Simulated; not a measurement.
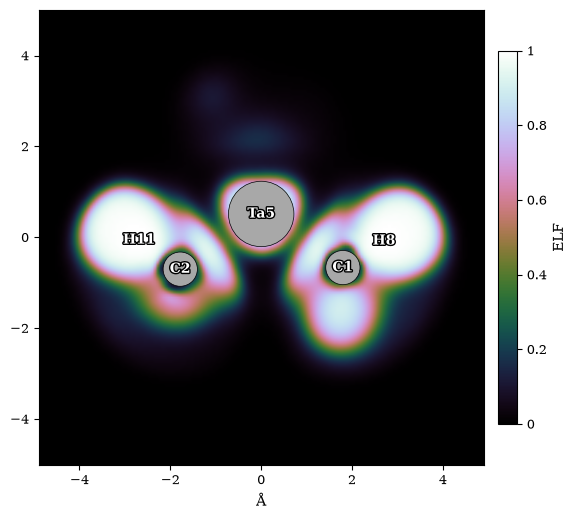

The picture shows: C3H9OTa (SMILES [CH3][Ta]([CH3])([CH3])=[O]). ELF on the plane of atoms Ta5, C2 and H11. Grey discs cover the atomic cores.

Geometry: PBE0-D4/def2-SVP; core potentials replace the inner electrons of Ta.

The calculation used isolated molecule in a Gaussian basis; Kohn-Sham density functional theory, functional PBE0.

Input

```
crystal:
  periodic: [false, false, false]
  atoms:
    - {symbol: C, position_ang: [-1.693236, 0.921442, 0.217368]}
    - {symbol: C, position_ang: [1.716399, 0.519709, 1.244175]}
    - {symbol: C, position_ang: [0.352884, -1.593843, -1.308331]}
    - {symbol: O, position_ang: [0.792857, 1.474905, -1.569495]}
    - {symbol: Ta, position_ang: [0.300372, 0.348956, -0.373458]}
    - {symbol: H, position_ang: [-2.141733, 0.166526, 0.890051]}
    - {symbol: H, position_ang: [-1.669473, 1.885590, 0.757845]}
    - {symbol: H, position_ang: [-2.364163, 1.054948, -0.648400]}
    - {symbol: H, position_ang: [1.860587, 1.565112, 1.566333]}
    - {symbol: H, position_ang: [1.392785, -0.071546, 2.121259]}
    - {symbol: H, position_ang: [2.705631, 0.141526, 0.926847]}
    - {symbol: H, position_ang: [-0.434362, -1.667378, -2.081056]}
    - {symbol: H, position_ang: [0.178037, -2.397136, -0.568271]}
    - {symbol: H, position_ang: [1.315395, -1.790419, -1.810810]}
basis:
  gaussian: {orbitals: def2-SVPD}
output: {forces: true, orbitals: {seedname: orbitals}}
hamiltonian: {xc: {name: PBE0}}
```

Launched as:

```sh
dft run input.yaml --threads 2 --pin off --max-ram 6090MiB --events-out events.jsonl --progress --plain --runs-dir runs
```

**Interpret the plot.**

Atoms in the plane: C, Ta and H.
C–Ta (2.16 Å): the ELF peaks at about 0.95 in the valence shell of C, 0.7 Å from its nucleus, and is about 0.50 at the midpoint.
C–H (1.10 Å): the ELF climbs to about 1 towards the hydrogen, as it does in any bond to H; a covalent bond by its length.

Timing: the run behind this (14 atoms in its input) took 7.5 s on 2 threads of virtual AMD Turin (Zen 5). The host was shared, so the time is rough. The program was a development build.
